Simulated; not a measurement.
## Correcting a cheap level on O-containing molecules

The atomisation enthalpy at 298 K in kJ/mol of 6 O-containing molecules: x at r2SCAN-D4/def2-TZVPP, y from tabulated heats of molecules and atoms (Active Thermochemical Tables, CRC Handbook of Chemistry and Physics). Shapes, held fixed at every level: PBE0-D4/def2-TZVP. Flexible molecules stand in one conformer, not always the lowest. Computed values hold a harmonic thermal term (B3LYP/6-31G*, PBE0-D4/def2-TZVP) and the atoms' spin-orbit lowering. Programs: an electronic-structure code.

```
                       molecule  x (kJ/mol)  y (kJ/mol)
             C2H5NO (acetamide)        3490        3484
                C3H6O (acetone)        3934        3924
    C3H4O3 (ethylene carbonate)        4311           ?
          C4H8O (butyraldehyde)        5075        5066
C4H8O2 (2-methyl-1,3-dioxolane)        5468        5462
         C5H10O (cyclopentanol)        6258        6256
```

Problem. Fit y = c + s·x to the known rows and predict y for C3H4O3.

Solution. 
1. Means of the 5 rows: x = 4845.00, y = 4838.4.
2. Σ(Δx)² = 5103544, Σ(Δx·Δy) = 5112150, so the slope is 5112150/5103544 = 1.0017.
3. Intercept: 4838.4 − (1.0017) × 4845.00 = -14.8. The largest residual of the fit is 2.9.
4. C3H4O3: -14.8 + 1.0017 × 4311 = 4304 kJ/mol.

The tabulated heats give 4279 kJ/mol, so the prediction is off by +25 kJ/mol, more than the largest residual. Uncorrected, r2SCAN-D4/def2-TZVPP misses C3H4O3 by +32 kJ/mol, and the other rows by 7 on average. The line removes about 20 % of this miss. Left out in turn, the other rows are missed by 4 kJ/mol on average, so the withheld one doesn't follow the line.

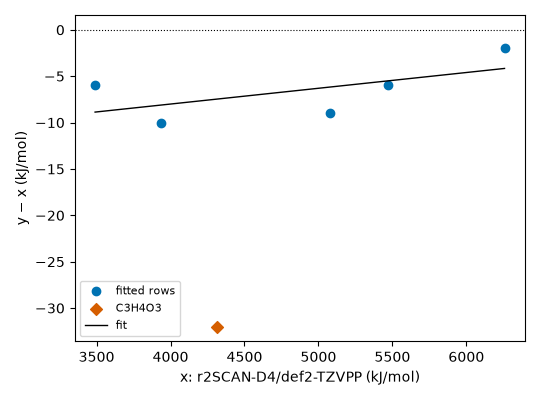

The correction y − x against x, with the fitted line and the withheld molecule.

Timing: 12 timed runs behind this (inputs of 9 to 16 atoms) took 2.8 s to 3.9 min of wall time each (median 30 s), on 1 to 4 threads of various AMD EPYC, Arm Neoverse and Intel Xeon processors (where recorded), plus one NVIDIA H100 GPU for 4 of the runs. Some hosts and some GPUs were shared, and the program was a development build.
